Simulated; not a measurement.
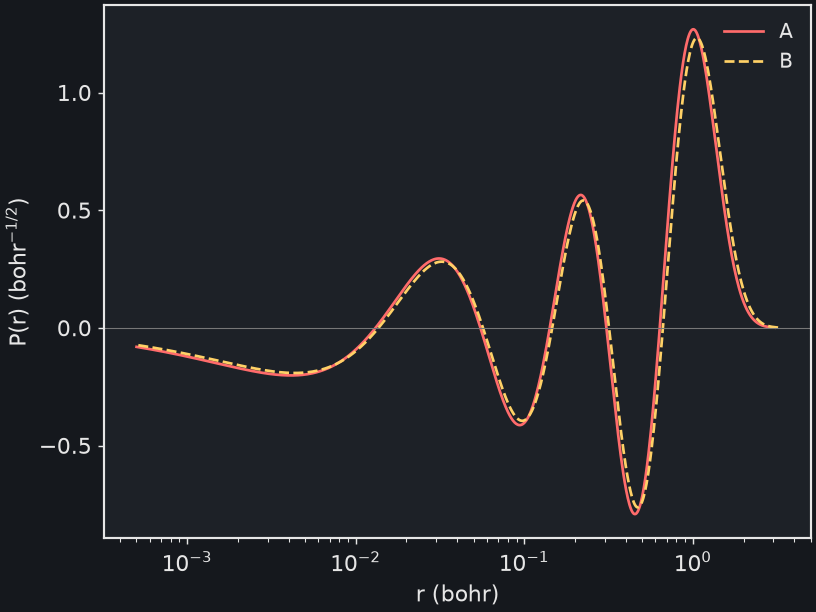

Two nuclei with the same 79 electrons, [Xe] 4f14 5d10 6s1 (high spin), were computed: Cf¹⁹⁺; Fm²¹⁺. Theory: scalar-relativistic Kohn-Sham, LB94 model potential, spin-polarised, spherical densities, finite nucleus (computed with the in-house radial solver).

The plot shows P(r) = r R(r) of the 6s up orbital in both runs (large components where relativistic).

### Which curve belongs to which run?

A is Fm²¹⁺ (⟨r⟩ = 1.01 bohr, eigenvalue −466.7 eV); B is Cf¹⁹⁺ (⟨r⟩ = 1.06 bohr, eigenvalue −403.0 eV). The larger nuclear charge pulls the orbital in.

Run times: two timed runs behind this needed 11 s of wall time each, on one thread (processor not recorded).
